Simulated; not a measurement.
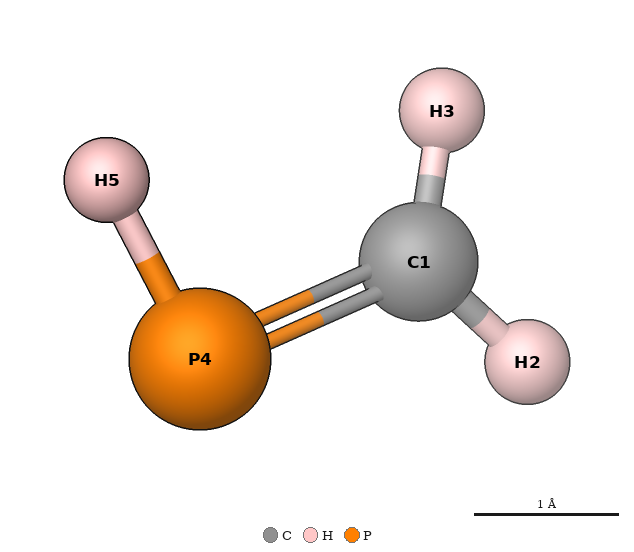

The picture comes from a calculation with the program.

Orthographic view. Distant atoms are faded towards the background colour. Geometry: a fixed input geometry, not necessarily a minimum.

Write a MOL file (V2000) with the atoms in numerical order, bonds sorted by atom number with the orders drawn, and coordinates in the frame of the picture: x right, y up, z towards the viewer, origin at the mean position.

```
CH3P
                    3D

  5  4  0  0  0  0  0  0  0  0999 V2000
    0.5500   -0.0500   -0.3200 C   0  0  0  0  0  0  0  0  0  0  0  0
    1.3100   -0.7500   -0.6700 H   0  0  0  0  0  0  0  0  0  0  0  0
    0.7200    1.0000   -0.5400 H   0  0  0  0  0  0  0  0  0  0  0  0
   -0.9700   -0.7300    0.6500 P   0  0  0  0  0  0  0  0  0  0  0  0
   -1.6200    0.5200    0.8700 H   0  0  0  0  0  0  0  0  0  0  0  0
  1  2  1  0
  1  3  1  0
  1  4  2  0
  4  5  1  0
M  END
```
